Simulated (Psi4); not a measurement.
# BHF2 (SMILES FBF): wB97X/def2-TZVPP

What is the vertical ionisation energy of BHF2 at wB97X/def2-TZVPP? Input form: a Python script.

Program for the calculation: Psi4 1.11.

1 further run of the same task is left out (set aside as unsound or not needed).

### 1 The molecule

BHF2: 4 atoms, total charge 0, spin state singlet. As SMILES, `FBF`. The shape is that of a PBE0-D4/def2-TZVP optimisation.

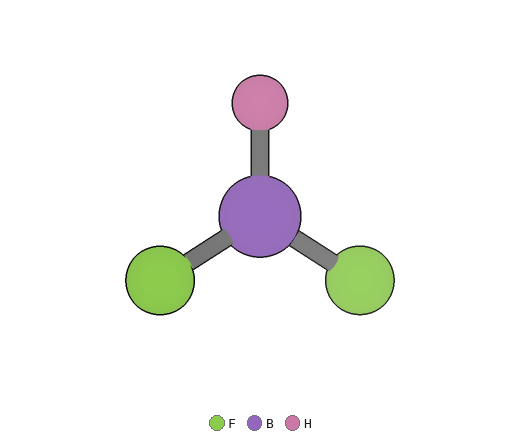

Viewed from a chosen angle; fluorine green, boron purple, hydrogen pink.

### 2 The energy at wB97X/def2-TZVPP

Contents of bf2h.xyz:

```xyz
4
BF2H
F      1.154300     0.456900    -0.361900
B     -0.001900    -0.031000     0.025200
F     -1.095400     0.528700    -0.438900
H     -0.057000    -0.954600     0.775600
```

Contents of job.py:

```python
import psi4

psi4.set_memory('1600 MB')
psi4.set_num_threads(1)
psi4.set_output_file('output.dat', False)

with open('bf2h.xyz') as f:
    atoms = ''.join(f.readlines()[2:])
molecule = psi4.geometry('0 1\n' + atoms + 'symmetry c1')

psi4.set_options({
    'basis': 'def2-TZVPP',
    'puream': True,
    'e_convergence': 1e-09,
    'd_convergence': 1e-08,
    'scf_type': 'pk',
    'dft_radial_points': 99,
    'dft_spherical_points': 590,
})

E, wfn = psi4.energy('wb97x', return_wfn=True)
psi4.oeprop(wfn, 'WIBERG_LOWDIN_INDICES', 'MAYER_INDICES', 'MULLIKEN_CHARGES', title='WB97X')
print('E =', round(E, 9))
```

On the command line:

```sh
python job.py
```

output.dat:

```text
[...]
  Running in c1 symmetry.
[...]
  Nuclear repulsion =   61.888554759542060
[...]
  Multiplicity = 1
[...]
  Nalpha       = 12
  Nbeta        = 12
[...]
    Number of basis functions: 107
[...]
   @RKS iter   1:  -225.23757633199665   -7.07611e-01   4.39928e-03 DIIS/ADIIS
[...]
   @RKS iter  10:  -225.29824784630472   -1.06581e-11   4.93309e-09 DIIS
[...]
    Orbital Energies [Eh]
    ---------------------
    Doubly Occupied:
       1A    -24.764761     2A    -24.764725     3A     -6.950042
       4A     -1.375161     5A     -1.345335     6A     -0.710611
       7A     -0.657550     8A     -0.640426     9A     -0.617048
      10A     -0.560864    11A     -0.544960    12A     -0.493602
[...]
  @RKS Final Energy:  -225.29824784630472
   => Energetics <=
    Nuclear Repulsion Energy =             61.8885547595420604
    One-Electron Energy =                -435.2448185296191241
    Two-Electron Energy =                 166.3463140250088657
    DFT Exchange-Correlation Energy =     -18.2882981012364993
    Empirical Dispersion Energy =           0.0000000000000000
    VV10 Nonlocal Energy =                  0.0000000000000000
    Total Energy =                       -225.2982478463047187
[...]
 Multipole Moments:
 ------------------------------------------------------------------------------------
     Multipole            Electronic (a.u.)      Nuclear  (a.u.)        Total (a.u.)
 ------------------------------------------------------------------------------------
 L = 1.  Multiply by 2.5417464519 to convert [e a0] to [Debye]
 Dipole X            :          0.0507079           -0.0675938           -0.0168859
 Dipole Y            :          0.8533916           -1.1322755           -0.2788839
 Dipole Z            :         -0.6933424            0.9199550            0.2266126
 Magnitude           :                                                    0.3597424
[...]
  Mulliken Charges: (a.u.)
   Center  Symbol    Alpha    Beta     Spin     Total
       1     F     4.60886  4.60886  0.00000 -0.21772
       2     B     2.29654  2.29654  0.00000  0.40693
       3     F     4.60881  4.60881  0.00000 -0.21762
       4     H     0.48579  0.48579  0.00000  0.02841
   Total alpha = 12.00000, Total beta = 12.00000, Total charge = -0.00000
  Mayer Bond Indices:
[...]
```

The script printed:

```text
E = -225.298247846
```

Wall time 9.9 s (1 thread of Intel Xeon 6975P-C (Granite Rapids), shared host); peak memory 0.71 GiB.

### 3 The doublet cation at the same level

bf2h.xyz is that of step 2.

Contents of calc.py:

```python
import psi4

psi4.set_memory(1600000000)
psi4.set_num_threads(1)
psi4.core.set_output_file('run.log', False)

with open('bf2h.xyz') as f:
    atoms = ''.join(f.readlines()[2:])
m = psi4.geometry('1 2\n' + atoms + 'symmetry c1')

options = {'basis': 'def2-TZVPP', 'reference': 'uks', 'puream': True, 'e_convergence': 1e-09, 'd_convergence': 1e-08, 'scf_type': 'pk', 'dft_radial_points': 99, 'dft_spherical_points': 590, 'maxiter': 200}
psi4.set_options(options)

energy_value, wavefunction = psi4.energy("wb97x", return_wfn=True)
psi4.oeprop(wavefunction, "DIPOLE", "WIBERG_LOWDIN_INDICES", "MAYER_INDICES")
print('E =', round(energy_value, 9))
```

On the command line:

```sh
python calc.py
```

run.log:

```text
[...]
  Running in c1 symmetry.
[...]
  Nuclear repulsion =   61.888554759542060
[...]
  Multiplicity = 2
[...]
  Nalpha       = 12
  Nbeta        = 11
[...]
    Number of basis functions: 107
[...]
   @UKS iter   1:  -224.71425420343829   -1.84289e-01   3.61506e-03 DIIS/ADIIS
[...]
   @UKS iter  13:  -224.77619438949603   -4.68958e-12   6.99346e-09 DIIS
[...]
   @S^2 Observed:                7.562918603E-01
[...]
    Orbital Energies [Eh]
    ---------------------
    Alpha Occupied:
       1A    -25.119929     2A    -25.119907     3A     -7.320286
       4A     -1.713419     5A     -1.685019     6A     -1.055579
       7A     -0.999400     8A     -0.994380     9A     -0.938602
      10A     -0.883905    11A     -0.881800    12A     -0.880467
    Alpha Virtual:
      13A     -0.232077    14A     -0.106073    15A     -0.077592
      16A     -0.076171    17A     -0.003109    18A      0.017377
      19A      0.104893    20A      0.127947    21A      0.214394
      22A      0.241410    23A      0.296845    24A      0.300120
      25A      0.327141    26A      0.424070    27A      0.442599
[...]
  @UKS Final Energy:  -224.77619438949603
   => Energetics <=
    Nuclear Repulsion Energy =             61.8885547595420604
    One-Electron Energy =                -427.1127856260636690
    Two-Electron Energy =                 158.5107177796312783
    DFT Exchange-Correlation Energy =     -18.0626813026056752
    Empirical Dispersion Energy =           0.0000000000000000
    VV10 Nonlocal Energy =                  0.0000000000000000
    Total Energy =                       -224.7761943894960268
[...]
 Multipole Moments:
 ------------------------------------------------------------------------------------
     Multipole            Electronic (a.u.)      Nuclear  (a.u.)        Total (a.u.)
 ------------------------------------------------------------------------------------
 L = 1.  Multiply by 2.5417464519 to convert [e a0] to [Debye]
 Dipole X            :         -0.0021334           -0.0675938           -0.0697272
 Dipole Y            :         -0.0353643           -1.1322755           -1.1676398
 Dipole Z            :          0.0287712            0.9199550            0.9487262
 Magnitude           :                                                    1.5060963
[...]
```

The script printed:

```text
E = -224.776194389
```

Wall time 17 s (1 thread of Intel Xeon 6975P-C (Granite Rapids), shared host); peak memory 0.7 GiB.

### 4 Results

At wB97X/def2-TZVPP:

| quantity | value |
| --- | --- |
| singlet BHF2: total energy | -225.29825 Eh |
| singlet BHF2: dipole moment | 0.91 D |
| singlet BHF2: HOMO energy | -13.43 eV |
| singlet BHF2: LUMO energy | 2.02 eV |
| singlet BHF2: HOMO–LUMO gap | 15.45 eV |
| doublet cation: total energy | -224.77619 Eh |
| doublet cation: HOMO energy (highest over α and β) | -22.81 eV |
| doublet cation: LUMO energy (lowest over α and β) | -14.97 eV |
| doublet cation: ⟨S²⟩ | 0.756 |
| vertical ionisation energy (to the doublet cation) | 14.206 eV |

What this shows: The vertical ionisation energy comes to 14.21 eV (1371 kJ/mol). The negative HOMO energy of the first species, 13.43 eV, lies 0.77 eV below that difference.
